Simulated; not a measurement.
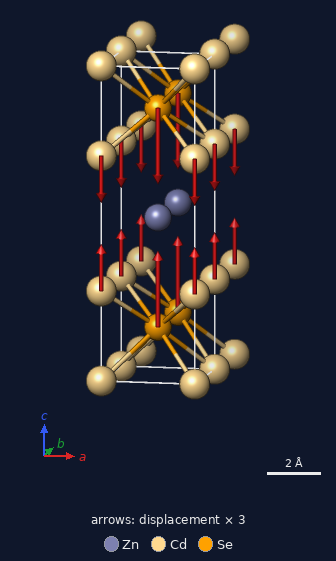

A relaxation of a crystal of ZnCd₃Se₂ (a generated structure, set up in P4/mmm). The starting structure is drawn; red arrows show the displacements (the part carried along by the change of the cell is left out), 3 times their true length.

The picture is a ball-and-stick view of the cell of the calculation, repeated 1 × 2 × 1 with one cell outlined, seen slightly off an axis.

All numbers below come from an electronic-structure code, DFT PBE, scalar-relativistic, plane waves, PAW. Set-up: plane-wave cutoff 420 eV; k-point mesh 10 × 10 × 4; occupations gaussian; smearing width 0.1 eV; no spin polarisation; cell and atoms relaxed; force threshold 0.01 eV/Å; at most 80 steps.

### What did the optimiser do to the structure, and how much energy did it gain?

Over 14 accepted moves (16 points after the start) the energy falls by 279 meV per atom. The largest force component goes from 0.15 to 0.0034 eV/Å. Pressure: −3.88 GPa at the start and 0.02 GPa at the end. The line search rejected the trial step at point 13 of the run, counted from 0. At 1 point the geometry stayed and the basis and grid were re-selected for the new cell (energy shift of 0.1 meV per atom at most each time). The largest moves relative to the cell, 0.99 Å, are those of Se atoms. Largest moves by element: Se 0.99 Å, Cd 0.61 Å. Zn stays in place. The volume changes by −6.2 %, with a = b 3.664 → 3.991 Å (+8.9 %), c 12.248 → 9.679 Å (−21.0 %). Near-neighbour distances that change, for instance: Se–Zn 4.254 → 2.370 Å, Cd–Se 3.195 → 3.750 Å, Cd–Se 3.059 → 2.964 Å. New near contacts form, among them: Se–Zn (4.25 → 2.37 Å). Bond angles that change, for instance: Se–Cd–Se 115.8° → 144.4°, Cd–Se–Cd 115.8° → 144.4°, Cd–Se–Cd 73.6° → 84.6°. The space group stays P4/mmm (No. 123).

Limits of the set-up: without a dispersion correction the spacing of layers or molecules that only dispersion holds together is unreliable.

The PBE cell relaxation behind this (6 atoms in its input) needed 18 min of wall time on one thread of Arm Neoverse V1, with a peak memory of 0.74 GiB. Command: `dft run input.yaml --threads 1 --pin off --max-ram 2560MiB --backend cpu --events-out ev --progress --plain --runs-dir out`. The host was shared, so the time is rough. The program was a development build.
